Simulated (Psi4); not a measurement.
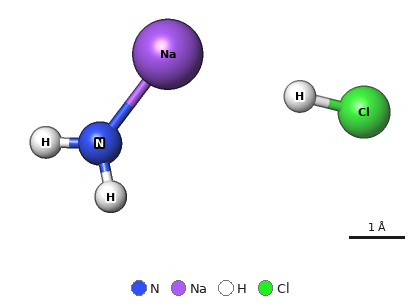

Figure 1. The structure as given in the input (ball-and-stick view, seen at a tilt). Sticks mark near contacts.

# Run report: NaNH3Cl, interaction calculation (part 1 of 3)

The run: interaction calculation of NaNH3Cl. Method and program: PBE/aug-cc-pVDZ, RKS, dispersion D3(BJ) (Psi4 1.11).

**The input (clh3nna.in)**
```
memory 1600 MB

molecule m {
  0 1
  N     -0.202480     0.067380    -0.061100
  Na     1.621920    -0.184720     0.898000
  H     -1.038380    -0.494120     0.061600
  H     -0.381080     0.611480    -0.898500
  --
  0 1
  Cl     2.537990     4.123410     2.134720
  H      1.998160     2.972600     1.994960
  symmetry c1
  no_reorient
  no_com
}

set {
  reference rks
}

e_tot, wfn = energy('pbe-d3bj2b/aug-cc-pVDZ', bsse_type='vmfc', return_wfn=True)
print_variables()
```

Machine: 1 thread of INTEL XEON PLATINUM @ 2.30GHz (Emerald Rapids), 24 GiB of memory available, shared host.

Command:
```bash
psi4 clh3nna.in clh3nna.out -n 1
```

**The program's output**
```
Psi4 1.11 release

  //>>>>>>>>>>>>>>>>>>>>>>>>>>>>>>>>>>>//
  //   ManyBody Setup: N-Body Levels 2 //
  //<<<<<<<<<<<<<<<<<<<<<<<<<<<<<<<<<<<//

    Model chemistry "(auto)" (§A):          5
        Number of 1-body computations:      4 (nocp: 2, cp: 2, vmfc_compute: 4)
        Number of 2-body computations:      1 (nocp: 1, cp: 1, vmfc_compute: 1)

    -----------------------------------------------------------------------
                               Psi4 1.11 release

    h
    h
    h

    -----------------------------------------------------------------------

    Memory:     1.5 GiB
    Threads:    1
                ecpint, einsums, f̶o̶r̶t̶e̶, gauxc, gcp, g̶d̶m̶a̶, geometric, g̶p̶u̶_̶d̶f̶c̶c̶,
                i̶n̶t̶e̶g̶r̶a̶t̶o̶r̶x̶x̶, i̶p̶i̶, libefp, m̶d̶i̶, m̶p̶2̶d̶, m̶r̶c̶c̶, ooo,
                o̶p̶e̶n̶f̶e̶r̶m̶i̶o̶n̶p̶s̶i̶4̶, pcmsolver, p̶s̶i̶4̶f̶o̶c̶k̶c̶i̶, p̶s̶i̶x̶a̶s̶,
                p̶y̶e̶i̶n̶s̶u̶m̶s̶, r̶e̶s̶p̶, s̶i̶m̶i̶n̶t̶, s̶n̶s̶m̶p̶2̶,
                v̶2̶r̶d̶m̶_̶c̶a̶s̶s̶c̶f̶

   => Loading Basis Set <=

    Name: AUG-CC-PVDZ
    Role: ORBITAL
    Keyword: BASIS

   => PBE-D3(BJ): Empirical Dispersion <=

        s6 =       1.000000
        s8 =       0.787500
        a1 =       0.428900
        a2 =       4.440700

         ---------------------------------------------------------
                                   SCF
                              RKS Reference
                        1 Threads,   1525 MiB Core
         ---------------------------------------------------------

  ==> Geometry <==

    Molecular point group: c1
    Full point group: C1

    Geometry (in Bohr), charge = 0, multiplicity = 1:

       Center              X                  Y                   Z               Mass
    ------------   -----------------  -----------------  -----------------  -----------------
         N           -0.382631745883     0.127329746333    -0.115462266266    14.003074004430
         NA           3.064984597403    -0.349070209895     1.696974060661    22.989769282000
         H           -1.962253814153    -0.933751473111     0.116407129328     1.007825032230
         H           -0.720136831889     1.155529731195    -1.697918923724     1.007825032230

  Running in c1 symmetry.

  Rotational constants: A =     12.41119  B =      0.20592  C =      0.20285 [cm^-1]
  Rotational constants: A = 372078.05374  B =   6173.24011  C =   6081.27127 [MHz]
  Nuclear repulsion =   31.404441849844257

  Charge       = 0
  Multiplicity = 1
  Electrons    = 20
  Nalpha       = 10
  Nbeta        = 10

  ==> Algorithm <==

  SCF Algorithm Type is DF.
  DIIS enabled.
  MOM disabled.
  Fractional occupation disabled.
  Guess Type is SAD.
  Energy threshold   = 1.00e-06
  Density threshold  = 1.00e-06
  Integral threshold = 1.00e-12

  ==> Primary Basis <==

  Basis Set: AUG-CC-PVDZ
    Blend: AUG-CC-PVDZ
    Number of shells: 30
    Number of basis functions: 68
    Number of Cartesian functions: 72
    Spherical Harmonics?: true
    Max angular momentum: 2

  ==> DFT Potential <==

   => LibXC <=

    Version 7.1.2

   => Composite Functional: PBE-D3BJ2B <=

    PBE GGA Exchange-Correlation Functional

    Deriv               =              1
    GGA                 =           TRUE
    Meta                =          FALSE

    Exchange Hybrid     =          FALSE
    MP2 Hybrid          =          FALSE

   => Exchange Functionals <=

    1.0000     XC_GGA_X_PBE

   => Correlation Functionals <=

    1.0000     XC_GGA_C_PBE

   => LibXC Density Thresholds  <==

    XC_GGA_C_PBE:  1.00E-12
    XC_GGA_X_PBE:  1.00E-15

   => Molecular Quadrature <=

    Radial Scheme          =       TREUTLER
    Pruning Scheme         =           NONE
    Nuclear Scheme         =       TREUTLER

    Blocking Scheme        =         OCTREE
    BS radius alpha        =              1
    Pruning alpha          =              1
    Radial Points          =             75
    Spherical Points       =            302
    Total Points           =          88616
    Total Blocks           =            727
    Max Points             =            256
    Max Functions          =             68
    Weights Tolerance      =       1.00E-15

   => Loading Basis Set <=

    Name: (AUG-CC-PVDZ AUX)
    Role: JKFIT
    Keyword: DF_BASIS_SCF

  ==> Integral Setup <==

  DFHelper Memory: AOs need 0.011 GiB; user supplied 0.946 GiB.
  SCF_SUBTYPE=INCORE selected. In-core MEM_DF algorithm will be used.
  Using in-core AOs.

  ==> MemDFJK: Density-Fitted J/K Matrices <==

    J tasked:                   Yes
    K tasked:                    No
    wK tasked:                   No
    Memory [MiB]:               969
    Algorithm:                 Core
    Schwarz Cutoff:           1E-12
    Mask sparsity (%):       0.0000
    Fitting Condition:        1E-10

   => Auxiliary Basis Set <=

  Basis Set: (AUG-CC-PVDZ AUX)
    Blend: AUG-CC-PVDZ-JKFIT + DEF2-UNIVERSAL-JKFIT
    Number of shells: 86
    Number of basis functions: 262
    Number of Cartesian functions: 308
    Spherical Harmonics?: true
    Max angular momentum: 4

  Cached 100.0% of DFT collocation blocks in 0.171 [GiB].

  Minimum eigenvalue in the overlap matrix is 6.1488504009E-04.
  Reciprocal condition number of the overlap matrix is 8.2190217492E-05.
    Using symmetric orthogonalization.

  ==> Pre-Iterations <==

  SCF Guess: Superposition of Atomic Densities via on-the-fly atomic UHF (no occupation information).

   -------------------------
    Irrep   Nso     Nmo
   -------------------------
     A         68      68
   -------------------------
    Total      68      68
   -------------------------

  ==> Iterations <==

                           Total Energy        Delta E     RMS |[F,P]|

   @DF-RKS iter SAD:  -217.54668950260302   -2.17547e+02   0.00000e+00
   @DF-RKS iter   1:  -217.44979955964334    9.68899e-02   1.64370e-02 DIIS/ADIIS
   @DF-RKS iter   2:  -212.60719085584759    4.84261e+00   2.72343e-02 DIIS/ADIIS
   @DF-RKS iter   3:  -217.99704261745646   -5.38985e+00   3.78055e-03 DIIS/ADIIS
   @DF-RKS iter   4:  -218.04667864305500   -4.96360e-02   1.69593e-03 DIIS/ADIIS
   @DF-RKS iter   5:  -218.05495989627747   -8.28125e-03   2.44278e-04 DIIS/ADIIS
   @DF-RKS iter   6:  -218.05511435921451   -1.54463e-04   6.86919e-05 DIIS
   @DF-RKS iter   7:  -218.05512389190673   -9.53269e-06   2.79115e-05 DIIS
   @DF-RKS iter   8:  -218.05512619018577   -2.29828e-06   8.63487e-07 DIIS
   @DF-RKS iter   9:  -218.05512619319276   -3.00699e-09   1.20142e-07 DIIS
  Energy and wave function converged.

  ==> Post-Iterations <==

   Electrons on quadrature grid:
      Ntotal   =   19.9999648173 ; deviation = -3.518e-05

    Orbital Energies [Eh]
    ---------------------

    Doubly Occupied:

       1A    -37.925382     2A    -13.875221     3A     -2.058893
       4A     -1.036472     5A     -1.035250     6A     -1.031544
       7A     -0.636276     8A     -0.312944     9A     -0.195807
      10A     -0.107397

    Virtual:

      11A     -0.069643    12A     -0.006349    13A     -0.004746
      14A      0.000149    15A      0.004654    16A      0.017381
      17A      0.017903    18A      0.028082    19A      0.045535
      20A      0.052526    21A      0.075441    22A      0.082544
      23A      0.083657    24A      0.089409    25A      0.099822
      26A      0.108106    27A      0.116820    28A      0.118869
      29A      0.163627    30A      0.167782    31A      0.179138
      32A      0.194195    33A      0.251145    34A      0.267316
      35A      0.290462    36A      0.292796    37A      0.311629
      38A      0.319311    39A      0.344904    40A      0.369361
      41A      0.403559    42A      0.430422    43A      0.475503
      44A      0.542280    45A      0.550879    46A      0.609884
      47A      0.647007    48A      0.740344    49A      0.770581
      50A      0.772987    51A      0.915953    52A      1.069013
      53A      1.103087    54A      1.107705    55A      1.460150
      56A      1.647303    57A      1.668142    58A      1.789820
      59A      1.924738    60A      1.964701    61A      2.101852
      62A      2.120224    63A      2.201730    64A      2.428582
      65A      2.472806    66A      2.573031    67A      2.913453
      68A      3.194057

    Final Occupation by Irrep:
              A
    DOCC [    10 ]
    NA   [    10 ]
    NB   [    10 ]

  @DF-RKS Final Energy:  -218.05512619319276

   => Energetics <=

    Nuclear Repulsion Energy =             31.4044418498442575
    One-Electron Energy =                -366.8618985321825221
    Two-Electron Energy =                 139.3396980974485473
    DFT Exchange-Correlation Energy =     -21.9360901097663827
    Empirical Dispersion Energy =          -0.0012774985366636
    VV10 Nonlocal Energy =                  0.0000000000000000
    Total Energy =                       -218.0551261931927627

Computation Completed

Properties will be evaluated at   0.000000,   0.000000,   0.000000 [a0]

Properties computed using the SCF density matrix

 Multipole Moments:

 ------------------------------------------------------------------------------------
     Multipole            Electronic (a.u.)      Nuclear  (a.u.)        Total (a.u.)
 ------------------------------------------------------------------------------------

 L = 1.  Multiply by 2.5417464519 to convert [e a0] to [Debye]
 Dipole X            :        -26.1768025           28.3540177            2.1772152
 Dipole Y            :          2.4442614           -2.7266858           -0.2824244
 Dipole Z            :        -15.1110722           16.2769670            1.1658948
 Magnitude           :                                                    2.4858279

 ------------------------------------------------------------------------------------

	total time  =          3 seconds =       0.05 minutes

    Psi4 run time: 0:00:02.41

    -----------------------------------------------------------------------
                               Psi4 1.11 release

    h
    h
    h

    -----------------------------------------------------------------------

    Memory:     1.5 GiB
    Threads:    1
                ecpint, einsums, f̶o̶r̶t̶e̶, gauxc, gcp, g̶d̶m̶a̶, geometric, g̶p̶u̶_̶d̶f̶c̶c̶,
                i̶n̶t̶e̶g̶r̶a̶t̶o̶r̶x̶x̶, i̶p̶i̶, libefp, m̶d̶i̶, m̶p̶2̶d̶, m̶r̶c̶c̶, ooo,
                o̶p̶e̶n̶f̶e̶r̶m̶i̶o̶n̶p̶s̶i̶4̶, pcmsolver, p̶s̶i̶4̶f̶o̶c̶k̶c̶i̶, p̶s̶i̶x̶a̶s̶,
                p̶y̶e̶i̶n̶s̶u̶m̶s̶, r̶e̶s̶p̶, s̶i̶m̶i̶n̶t̶, s̶n̶s̶m̶p̶2̶,
                v̶2̶r̶d̶m̶_̶c̶a̶s̶s̶c̶f̶

  ==> Geometry <==

    Molecular point group: c1
    Full point group: C1

    Geometry (in Bohr), charge = 0, multiplicity = 1:

       Center              X                  Y                   Z               Mass
    ------------   -----------------  -----------------  -----------------  -----------------
         CL           4.796106009151     7.792115602974     4.034036154537    34.968852682000
         H            3.775975154845     5.617399880536     3.769928031243     1.007825032230

  Running in c1 symmetry.

  Rotational constants: A =    102.34291  B =      0.01693  C =      0.01692 [cm^-1]
  Rotational constants: A = 3068163.18128  B =    507.44117  C =    507.35725 [MHz]
  Nuclear repulsion =    7.034765372350094

  Charge       = 0
  Multiplicity = 1
  Electrons    = 18
  Nalpha       = 9
  Nbeta        = 9

  ==> Primary Basis <==

  Basis Set: AUG-CC-PVDZ
    Blend: AUG-CC-PVDZ
    Number of shells: 16
    Number of basis functions: 36
    Number of Cartesian functions: 38
    Spherical Harmonics?: true
    Max angular momentum: 2

   => Molecular Quadrature <=

    Radial Scheme          =       TREUTLER
    Pruning Scheme         =           NONE
    Nuclear Scheme         =       TREUTLER

    Blocking Scheme        =         OCTREE
    BS radius alpha        =              1
    Pruning alpha          =              1
    Radial Points          =             75
    Spherical Points       =            302
    Total Points           =          44284
    Total Blocks           =            386
    Max Points             =            255
    Max Functions          =             36
    Weights Tolerance      =       1.00E-15

  ==> Integral Setup <==

  DFHelper Memory: AOs need 0.002 GiB; user supplied 1.072 GiB.
  SCF_SUBTYPE=INCORE selected. In-core MEM_DF algorithm will be used.
  Using in-core AOs.

  ==> MemDFJK: Density-Fitted J/K Matrices <==

    J tasked:                   Yes
    K tasked:                    No
    wK tasked:                   No
    Memory [MiB]:              1097
    Algorithm:                 Core
    Schwarz Cutoff:           1E-12
    Mask sparsity (%):       0.0000
    Fitting Condition:        1E-10

   => Auxiliary Basis Set <=

  Basis Set: (AUG-CC-PVDZ AUX)
    Blend: AUG-CC-PVDZ-JKFIT
    Number of shells: 52
    Number of basis functions: 160
    Number of Cartesian functions: 185
    Spherical Harmonics?: true
    Max angular momentum: 3

  Cached 100.0% of DFT collocation blocks in 0.046 [GiB].

  Minimum eigenvalue in the overlap matrix is 2.2764624558E-03.
  Reciprocal condition number of the overlap matrix is 5.5622729174E-04.
    Using symmetric orthogonalization.

  ==> Pre-Iterations <==

  SCF Guess: Superposition of Atomic Densities via on-the-fly atomic UHF (no occupation information).

   -------------------------
    Irrep   Nso     Nmo
   -------------------------
     A         36      36
   -------------------------
    Total      36      36
   -------------------------

  ==> Iterations <==

                           Total Energy        Delta E     RMS |[F,P]|

   @DF-RKS iter SAD:  -460.53078414003488   -4.60531e+02   0.00000e+00
   @DF-RKS iter   1:  -460.59050646102440   -5.97223e-02   6.12061e-03 DIIS/ADIIS
   @DF-RKS iter   2:  -460.58290849816257    7.59796e-03   6.99999e-03 DIIS/ADIIS
   @DF-RKS iter   3:  -460.61846227132440   -3.55538e-02   6.23623e-04 DIIS/ADIIS
   @DF-RKS iter   4:  -460.61880304231960   -3.40771e-04   1.05560e-04 DIIS/ADIIS
   @DF-RKS iter   5:  -460.61881176897958   -8.72666e-06   1.08800e-05 DIIS
   @DF-RKS iter   6:  -460.61881187431220   -1.05333e-07   1.12527e-06 DIIS
   @DF-RKS iter   7:  -460.61881187531867   -1.00647e-09   2.29704e-08 DIIS
  Energy and wave function converged.

  ==> Post-Iterations <==

   Electrons on quadrature grid:
      Ntotal   =   18.0000000303 ; deviation = 3.031e-08

    Final Occupation by Irrep:
              A
    DOCC [     9 ]
    NA   [     9 ]
    NB   [     9 ]

  @DF-RKS Final Energy:  -460.61881187531867

   => Energetics <=

    Nuclear Repulsion Energy =              7.0347653723500940
    One-Electron Energy =                -649.7981177304545781
    Two-Electron Energy =                 210.5388437240442272
    DFT Exchange-Correlation Energy =     -28.3939810199875069
    Empirical Dispersion Energy =          -0.0003222212708864
    VV10 Nonlocal Energy =                  0.0000000000000000
    Total Energy =                       -460.6188118753186700

Computation Completed

Properties will be evaluated at   0.000000,   0.000000,   0.000000 [a0]

Properties computed using the SCF density matrix

 Multipole Moments:

 ------------------------------------------------------------------------------------
     Multipole            Electronic (a.u.)      Nuclear  (a.u.)        Total (a.u.)
 ------------------------------------------------------------------------------------

 L = 1.  Multiply by 2.5417464519 to convert [e a0] to [Debye]
 Dipole X            :        -85.4964641           85.3097773           -0.1866868
 Dipole Y            :       -138.4813443          138.0833651           -0.3979791
 Dipole Z            :        -72.3968752           72.3485427           -0.0483325
 Magnitude           :                                                    0.4422391

 ------------------------------------------------------------------------------------

	total time  =          0 seconds =       0.00 minutes

    Psi4 run time: 0:00:00.68

    -----------------------------------------------------------------------
                               Psi4 1.11 release

    h
    h
    h

    -----------------------------------------------------------------------

    Memory:     1.5 GiB
    Threads:    1
                ecpint, einsums, f̶o̶r̶t̶e̶, gauxc, gcp, g̶d̶m̶a̶, geometric, g̶p̶u̶_̶d̶f̶c̶c̶,
                i̶n̶t̶e̶g̶r̶a̶t̶o̶r̶x̶x̶, i̶p̶i̶, libefp, m̶d̶i̶, m̶p̶2̶d̶, m̶r̶c̶c̶, ooo,
                o̶p̶e̶n̶f̶e̶r̶m̶i̶o̶n̶p̶s̶i̶4̶, pcmsolver, p̶s̶i̶4̶f̶o̶c̶k̶c̶i̶, p̶s̶i̶x̶a̶s̶,
                p̶y̶e̶i̶n̶s̶u̶m̶s̶, r̶e̶s̶p̶, s̶i̶m̶i̶n̶t̶, s̶n̶s̶m̶p̶2̶,
                v̶2̶r̶d̶m̶_̶c̶a̶s̶s̶c̶f̶

  ==> Geometry <==

    Molecular point group: c1
    Full point group: C1

    Geometry (in Bohr), charge = 0, multiplicity = 1:
```

Run time: the Psi4 run behind this (6 atoms in its input) took 17 s of wall time on one thread of Intel Xeon Platinum 8581C (Emerald Rapids). The machine was shared, so the time is rough.
